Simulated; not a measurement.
C9H12F3Os (charge −1)

```tsv
atom	x (Å)	y (Å)	z (Å)
C	1.0771	-0.0118	-1.9178
C	2.0254	0.8619	-2.3246
C	-1.1530	-0.1667	1.7437
C	0.7900	1.4973	0.7221
C	0.3911	2.7729	0.8762
C	0.6034	-1.8550	0.4668
C	1.4974	-2.2878	1.3739
C	-1.7800	0.0588	-0.9340
C	-2.7306	-0.8519	-1.2138
F	-0.4007	-0.2226	2.9092
F	-2.0077	-1.2527	1.8753
F	-1.9924	0.9164	1.9681
Os	-0.0101	-0.0840	-0.1044
H	0.8431	-0.7931	-2.6708
H	2.3489	1.6949	-1.6866
H	2.5179	0.7982	-3.3070
H	1.8150	1.1857	1.0058
H	-0.6245	3.0921	0.6286
H	1.0789	3.5326	1.2611
H	0.1170	-2.5694	-0.2272
H	1.9725	-1.6068	2.0843
H	1.7704	-3.3466	1.4303
H	-1.8724	1.0994	-1.3003
H	-2.6734	-1.8778	-0.8406
H	-3.6033	-0.5841	-1.8184
```

Geometry: r2SCAN-D4/def2-SVPD; core potentials replace the inner electrons of Os.

All numbers below come from isolated molecule in a Gaussian basis; Kohn-Sham density functional theory, functional PBE0.

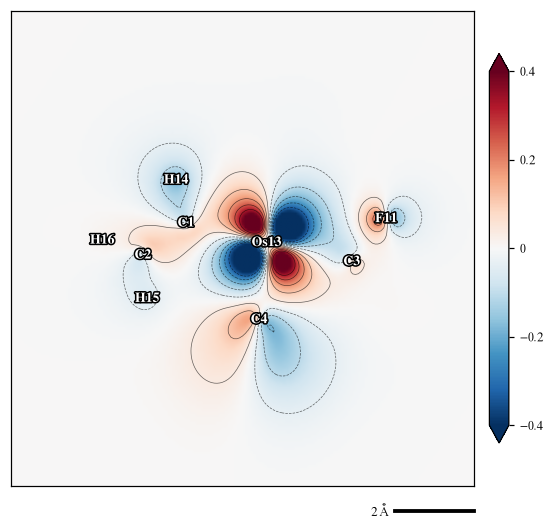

Figure 1. The HOMO−1 on the plane of atoms C2, C1 and Os13 (values in Å⁻³ᐟ²; the overall sign is arbitrary).

Question: Where does this orbital lie, and at what energy?

Answer: It lies mainly on Os13 (about 50 %), C5 (about 15 %), C7 (about 10 %) and C4 (about 5 %). Its energy is −2.11 eV.

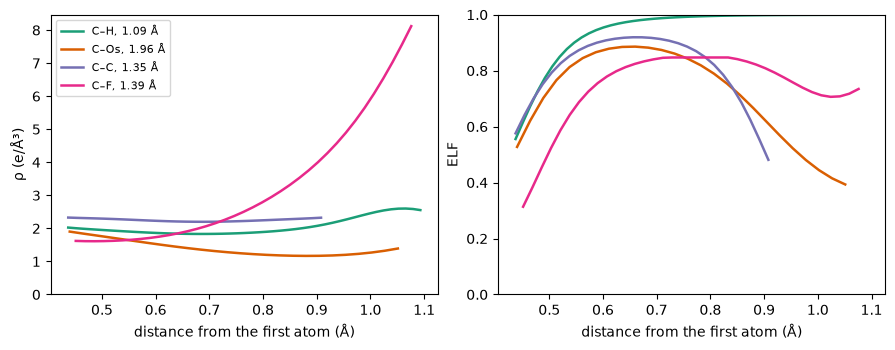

Figure 2. Electron density and electron localisation function along straight lines between neighbouring atoms. The curves leave out the atomic cores.

Question: Compare the contacts.

Answer: C–H (1.09 Å): the density is about 1.9 e/Å³ at the midpoint; the ELF climbs to about 1 towards the hydrogen, as it does in any bond to H; a covalent bond by its length.
C–Os (1.96 Å): ρ is about 1.2 e/Å³ halfway; the ELF peaks at about 0.90 in the valence shell of C, 0.7 Å from its nucleus, and is about 0.50 at the midpoint.
C–C (1.35 Å): ρ at the midpoint is about 2.2 e/Å³; the ELF peaks at about 0.90 between the atoms (a short, multiple covalent bond).
C–F (1.39 Å): ρ at the midpoint is about 2.1 e/Å³, with its minimum of 1.6 e/Å³ about 0.5 Å from C; the ELF peaks at about 0.85 between the atoms, as expected for a shared but strongly polarised pair.

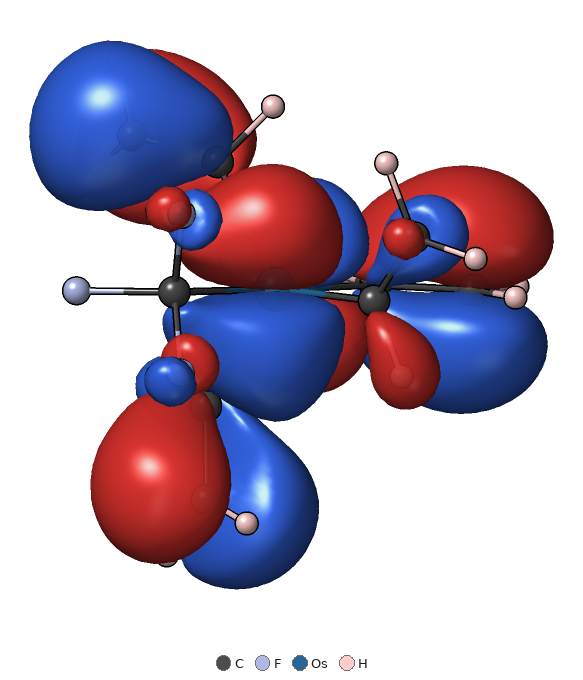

Figure 3. The HOMO at ±0.05 Å⁻³ᐟ² (red and blue are the two phases), seen across its widest extent.

Question: Where does this orbital lie, and at what energy?

Answer: Its weight (Hirshfeld) is mainly on Os13 (about 45 %), C9 (about 10 %), C2 (about 10 %) and C7 (about 10 %). Its energy is −2.02 eV.

Time and hardware: the run behind this (25 atoms in its input) took 9.6 s of wall time on 8 threads of Intel Xeon 6975P-C (Granite Rapids). Launch command: `dft run input.yaml --threads 8 --pin off --max-ram 27840MiB --events-out events.jsonl --progress --plain --runs-dir runs`. The host was shared with other jobs. The program was a development build.
